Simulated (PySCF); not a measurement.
System: C₄H₁₂AuPS.

```json
{"atom": "Au", "x (Å)": "0.8415", "y (Å)": "1.4058", "z (Å)": "-1.6983"}
{"atom": "S", "x (Å)": "1.0358", "y (Å)": "1.6571", "z (Å)": "0.7297"}
{"atom": "P", "x (Å)": "0.0100", "y (Å)": "-0.0076", "z (Å)": "1.1348"}
{"atom": "C", "x (Å)": "0.7722", "y (Å)": "-1.5126", "z (Å)": "0.4737"}
{"atom": "C", "x (Å)": "-0.1016", "y (Å)": "-0.2432", "z (Å)": "2.9294"}
{"atom": "C", "x (Å)": "-1.6948", "y (Å)": "0.0130", "z (Å)": "0.5218"}
{"atom": "H", "x (Å)": "0.2026", "y (Å)": "-2.4057", "z (Å)": "0.7720"}
{"atom": "H", "x (Å)": "1.8019", "y (Å)": "-1.5762", "z (Å)": "0.8523"}
{"atom": "H", "x (Å)": "0.8081", "y (Å)": "-1.4240", "z (Å)": "-0.6218"}
{"atom": "H", "x (Å)": "-0.6603", "y (Å)": "-1.1593", "z (Å)": "3.1720"}
{"atom": "H", "x (Å)": "0.9147", "y (Å)": "-0.3063", "z (Å)": "3.3429"}
{"atom": "H", "x (Å)": "-0.6056", "y (Å)": "0.6283", "z (Å)": "3.3704"}
{"atom": "H", "x (Å)": "-1.6617", "y (Å)": "0.1045", "z (Å)": "-0.5739"}
{"atom": "H", "x (Å)": "-2.2048", "y (Å)": "0.8958", "z (Å)": "0.9317"}
{"atom": "H", "x (Å)": "-2.2273", "y (Å)": "-0.9044", "z (Å)": "0.8148"}
{"atom": "C", "x (Å)": "0.6944", "y (Å)": "1.2266", "z (Å)": "-3.7246"}
{"atom": "H", "x (Å)": "-0.3566", "y (Å)": "1.1431", "z (Å)": "-4.0463"}
{"atom": "H", "x (Å)": "1.2396", "y (Å)": "0.3407", "z (Å)": "-4.0895"}
{"atom": "H", "x (Å)": "1.1290", "y (Å)": "2.1179", "z (Å)": "-4.2066"}
```

Geometry: PBE0-D3(BJ)/def2-SVP; core potentials replace the inner electrons of Au.

Level of theory: wB97X-D/def2-SVPD, SCF density, gas phase, scalar-relativistic core potentials on the heavy atoms (PySCF).

**Predict the electron density and electron localisation function between the atoms.**

C–P (1.81 Å): the density is about 1.2 e/Å³ at the midpoint; the ELF peaks at about 0.95 between the atoms; a covalent bond.
P–S (2.00 Å): ρ is about 1.1 e/Å³ halfway; the ELF peaks at about 0.90 between the atoms, as expected for a covalent bond.
C–Au (2.04 Å): the density is about 1 e/Å³ at the midpoint; the ELF peaks at about 0.90 in the valence shell of C, 0.6 Å from its nucleus, and is about 0.40 at the midpoint.
Au–S (2.45 Å): ρ at the midpoint is about 0.49 e/Å³; the ELF peaks at about 0.85 in the valence shell of S, 0.9 Å from its nucleus, and is about 0.30 at the midpoint.

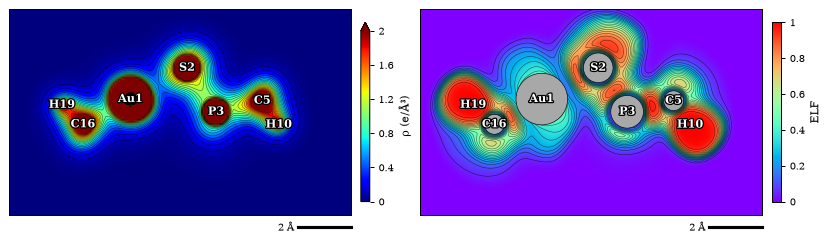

Computed electron density and electron localisation function on the plane of atoms Au1, S2 and P3, in this order. Grey discs cover the atomic cores in the ELF map. 

Timing: the TDDFT wB97X-D/def2-SVPD run behind this (19 atoms in its input) needed 4.5 min on one thread of Intel Xeon at 2.5 GHz, with a peak memory of 1.5 GiB. The host was shared with other jobs, which can slow a run.
